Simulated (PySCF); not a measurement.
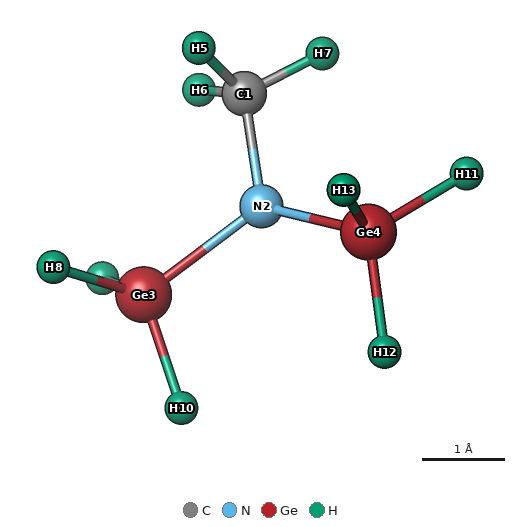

**Figure 1.** The input geometry (ball-and-stick view, seen at a tilt; atoms are numbered from 1 in the order of the input). Sticks mark near contacts.

# Run report: CH9Ge2N, NMR shielding calculation

The run: NMR shielding calculation of CH9Ge2N. Method and program: GIAO mPW1PW91/pcSseg-1 NMR shielding, non-relativistic, gas phase (PySCF 2.14.0).

Some settings of this run were made unusual or wrong on purpose. The geometry comes from this level: GFN2-xTB. Figures and captions count atoms from 1; the log counts them from 0 in places.

The input
```
{"job": {"kind": "nmr", "xc": "mPW1PW91", "basis": "pcSseg-1", "pop": false, "scf": {"guess": "random", "max_cycle": 60}}, "charge": 0, "multiplicity": 1}
C      0.292714     1.476237     0.254664
N      0.023285     0.132767    -0.234432
Ge    -1.709694    -0.421433    -0.107353
Ge     1.419977    -1.038505    -0.192810
H      0.307687     1.535920     1.348996
H     -0.477804     2.161183    -0.109587
H      1.263542     1.816140    -0.115324
H     -2.184759    -0.581999     1.315232
H     -2.530727     0.657793    -0.750899
H     -1.814459    -1.723752    -0.828971
H      2.567438    -0.329839    -0.850807
H      0.992968    -2.253932    -0.947647
H      1.845443    -1.430094     1.201211
```

The first line tells a small driver script what to run in PySCF; the rest is the geometry in Å.

Run on 1 CPU thread, shared host.

Launched with:
```bash
OMP_NUM_THREADS=1 python <driver script> task.json out
```

What the program printed
```
final grid: 96624 points
cycle   1  E = -4252.0291849836  dE = -1.140e+00  |g| = 1.212e+00  |ddm| = 3.351e+00
cycle   2  E = -4251.9309306349  dE =  9.825e-02  |g| = 1.323e+00  |ddm| = 1.274e+00
cycle   3  E = -4252.1136837802  dE = -1.828e-01  |g| = 2.728e-01  |ddm| = 9.640e-01
cycle   4  E = -4252.1285076543  dE = -1.482e-02  |g| = 8.353e-02  |ddm| = 2.628e-01
cycle   5  E = -4252.1296280921  dE = -1.120e-03  |g| = 7.658e-03  |ddm| = 7.003e-02
cycle   6  E = -4252.1296394189  dE = -1.133e-05  |g| = 2.437e-03  |ddm| = 8.959e-03
cycle   7  E = -4252.1296408628  dE = -1.444e-06  |g| = 5.123e-04  |ddm| = 2.191e-03
cycle   8  E = -4252.1296409273  dE = -6.449e-08  |g| = 5.994e-05  |ddm| = 5.395e-04
cycle   9  E = -4252.1296409285  dE = -1.279e-09  |g| = 1.357e-05  |ddm| = 1.025e-04
cycle  10  E = -4252.1296409286  dE = -7.640e-11  |g| = 2.912e-06  |ddm| = 2.700e-05
converged SCF energy = -4252.1296409286

GIAO shielding tensors (ppm)
atom      isotropic    diamagn.    paramagn.     s11        s22        s33       span
  0 C      143.581     244.041    -100.460    121.766    122.806    186.173     64.407
  1 N      272.611     332.730     -60.120    250.286    268.525    299.020     48.734
  2 Ge    1437.077    2757.097   -1320.019   1302.346   1339.921   1668.966    366.620
  3 Ge    1435.864    2757.064   -1321.200   1301.298   1338.053   1668.240    366.942
  4 H       28.852      29.953      -1.102     24.281     25.605     36.668     12.387
  5 H       28.863      29.984      -1.121     23.636     26.531     36.422     12.786
  6 H       28.875      30.002      -1.127     23.604     26.621     36.402     12.798
  7 H       27.211      29.514      -2.303     20.348     22.457     38.827     18.479
  8 H       27.430      29.717      -2.287     20.643     22.768     38.880     18.237
  9 H       27.437      30.045      -2.608     20.063     23.947     38.301     18.239
 10 H       27.427      29.710      -2.283     20.650     22.786     38.846     18.197
 11 H       27.433      30.042      -2.609     20.065     23.939     38.295     18.230
 12 H       27.174      29.482      -2.309     20.292     22.430     38.799     18.507
```

What the run reported

- outcome: converged
- total energy: −4252.129641 hartree
- HOMO: −6.61 eV
- LUMO: 0.42 eV
- dipole moment: 0.44 D
- isotropic shielding, C: 143.6 ppm
- isotropic shielding, N: 272.6 ppm
- isotropic shielding, Ge: 1435.9 to 1437.1 ppm
- isotropic shielding, H: 27.2 to 28.9 ppm
- wall time: 44 s
- peak memory: 0.78 GiB

Some settings of this run were drawn to be unusual or wrong. It converged; results that depend on the unusual settings are not reference values. Spin–orbit coupling is left out, which matters for the heavy atoms.
